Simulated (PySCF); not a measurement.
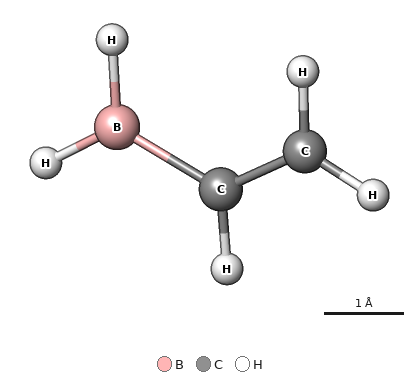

The input geometry (ball-and-stick view, seen at a tilt). Bond lengths as drawn: B–C 1.56 Å, B–H 1.16 to 1.19 Å, C–C 1.35 Å and C–H 1.04 to 1.08 Å.

**Geometry relaxation, with input and output: C$_{2}$H$_{5}$B**

C$_{2}$H$_{5}$B, SMILES BC=C, computed with PBE0-D3(BJ)/def2-SVP geometry optimisation, gas phase (PySCF 2.14.0).

It belongs to a series of runs on one base structure; here: H on C replaced by BH2.

**Input**
```
{"job": {"xc": "PBE0", "basis": "def2-SVP", "d3": "d3bj", "grid": 1, "shake": 0.01, "kind": "geom"}, "charge": 0, "multiplicity": 1}
B      1.327150     0.011220     0.116100
C     -0.148620    -0.496560     0.084390
C     -1.228770     0.281640    -0.132200
H      2.234070    -0.692430     0.291900
H      1.507130     1.169830    -0.064650
H     -0.336780    -1.544660     0.241190
H     -1.094770     1.342970    -0.287600
H     -2.204270    -0.091160    -0.146120
```

The first line tells a small driver script what to run in PySCF; the rest is the geometry in Å.

Launched with:
```bash
OMP_NUM_THREADS=1 python <driver script> task.json out
```

**Output**
```
step   0  E = -103.80138074  max force = 0.045116
step   1  E = -103.80556089  max force = 0.011032
step   2  E = -103.80588178  max force = 0.002013
step   3  E = -103.80592321  max force = 0.002411
step   4  E = -103.80595378  max force = 0.000753
step   5  E = -103.80596059  max force = 0.000125
optimisation converged
```

**Trajectory as extended XYZ (Å, eV, eV/Å), 6 frames, from step=0 to step=5**
```
8
Properties=species:S:1:pos:R:3:forces:R:3 step=0 energy=-2824.57944
B     1.3272    0.0112    0.1161   -1.6821   0.4026  -0.2374
C    -0.1486   -0.4966    0.0844    0.4195   0.4022  -0.0331
C    -1.2288    0.2816   -0.1322    2.3200   0.3710   0.1740
H     2.2341   -0.6924    0.2919    0.9079  -0.8172   0.2147
H     1.5071    1.1698   -0.0646    0.1776   0.6239  -0.0721
H    -0.3368   -1.5447    0.2412   -0.1822  -0.8077   0.1140
H    -1.0948    1.3430   -0.2876   -0.0350   0.5634  -0.1152
H    -2.2043   -0.0912   -0.1461   -1.9257  -0.7382  -0.0449
8
Properties=species:S:1:pos:R:3:forces:R:3 step=1 energy=-2824.69319
B     1.2372    0.0316   -0.1536    0.2445  -0.1255   0.2496
C    -0.1828   -0.5428   -0.0038   -0.0256  -0.0945  -0.0621
C    -1.2582    0.2614   -0.0767   -0.5673  -0.1593  -0.1319
H     2.2193   -0.6744   -0.0231   -0.1018   0.0854  -0.1002
H     1.3905    1.2137   -0.3671   -0.0437   0.0047  -0.0282
H    -0.3623   -1.6177    0.1436    0.0513   0.0824  -0.0129
H    -1.1504    1.3415   -0.2196    0.0269   0.0312  -0.0152
H    -2.2988   -0.1228   -0.0305    0.4157   0.1756   0.1009
8
Properties=species:S:1:pos:R:3:forces:R:3 step=2 energy=-2824.70192
B     1.2426    0.0248   -0.1313    0.0227   0.0535  -0.1028
C    -0.1863   -0.5419   -0.0139   -0.0418  -0.1035  -0.0239
C    -1.2676    0.2577   -0.0934    0.0178   0.0333   0.0515
H     2.2315   -0.6684   -0.0391   -0.0676  -0.0205   0.0320
H     1.3847    1.2085   -0.3447   -0.0083   0.0298   0.0349
H    -0.3627   -1.6144    0.1353    0.0082  -0.0127   0.0481
H    -1.1502    1.3358   -0.2515   -0.0206   0.0115   0.0045
H    -2.2976   -0.1116    0.0077    0.0897   0.0086  -0.0443
8
Properties=species:S:1:pos:R:3:forces:R:3 step=3 energy=-2824.70305
B     1.2346    0.0298   -0.1371    0.0321  -0.0602  -0.0283
C    -0.1865   -0.5545   -0.0160    0.0199   0.1240  -0.0337
C    -1.2575    0.2587   -0.0944   -0.0201  -0.0333   0.0423
H     2.2173   -0.6680   -0.0405    0.0280   0.0029   0.0073
H     1.3706    1.2172   -0.3380   -0.0157  -0.0082   0.0163
H    -0.3606   -1.6260    0.1429   -0.0103   0.0137   0.0155
H    -1.1373    1.3366   -0.2539    0.0226  -0.0219  -0.0002
H    -2.2862   -0.1033    0.0061   -0.0566  -0.0170  -0.0192
8
Properties=species:S:1:pos:R:3:forces:R:3 step=4 energy=-2824.70388
B     1.2404    0.0277   -0.1425   -0.0017   0.0098   0.0387
C    -0.1854   -0.5447   -0.0170   -0.0147  -0.0088   0.0012
C    -1.2638    0.2586   -0.0912    0.0257   0.0163  -0.0201
H     2.2193   -0.6752   -0.0400    0.0070  -0.0012  -0.0178
H     1.3830    1.2153   -0.3365   -0.0045  -0.0047  -0.0069
H    -0.3594   -1.6155    0.1463    0.0027  -0.0081  -0.0034
H    -1.1484    1.3368   -0.2502   -0.0024   0.0019  -0.0038
H    -2.2912   -0.1123    0.0003   -0.0121  -0.0051   0.0120
8
Properties=species:S:1:pos:R:3:forces:R:3 step=5 energy=-2824.70406
B     1.2394    0.0268   -0.1389    0.0050   0.0058  -0.0043
C    -0.1861   -0.5469   -0.0155    0.0032  -0.0064   0.0035
C    -1.2624    0.2590   -0.0923   -0.0021   0.0001  -0.0064
H     2.2222   -0.6723   -0.0441   -0.0059  -0.0046  -0.0018
H     1.3779    1.2144   -0.3343   -0.0013   0.0030   0.0041
H    -0.3610   -1.6179    0.1465   -0.0012   0.0012   0.0036
H    -1.1446    1.3367   -0.2533    0.0002   0.0006   0.0018
H    -2.2910   -0.1093    0.0010    0.0019   0.0002  -0.0005
```

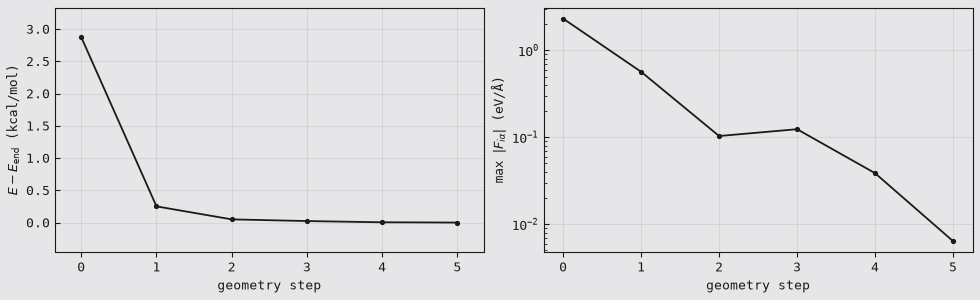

Progress of the relaxation, step by step (steps are counted from 0).

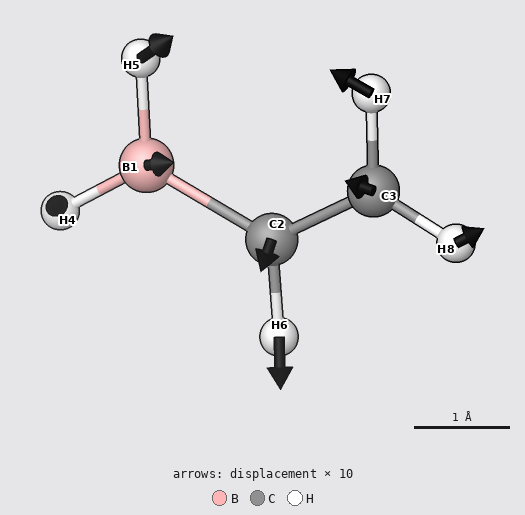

The starting structure with the displacements as black arrows, magnified 10 times (ball-and-stick view, seen at a tilt). The two geometries are laid on each other by the best rigid fit. The energy falls by 2.87 kcal/mol in 5 geometry steps. The largest force component goes from 2.3 to 0.0064 eV/Å. The largest moves after the best rigid fit, 0.057 Å, are those of H5 and H6. By element the largest moves are H 0.057 Å, C 0.037 Å, B 0.035 Å. Among the contacts that change: C3–H8 1.044 → 1.097 Å, B1–H4 1.161 → 1.210 Å, B1–H5 1.186 → 1.212 Å, C2–H6 1.076 → 1.097 Å. Among the angles that change: B1–C2–C3 124.9° → 120.8°, B1–C2–H6 118.6° → 121.5°. (Atoms are counted from 1 in the order of the input.)

**Key numbers**

```tsv
quantity	value
outcome	converged
total energy	−103.805961 hartree
dipole moment	1.39 D
point group	Cs
hardware	1 CPU thread, shared host
wall time	6 s
peak memory	0.29 GiB
```

Hardware used: one thread of Arm Neoverse V1. The machine was shared with other jobs.
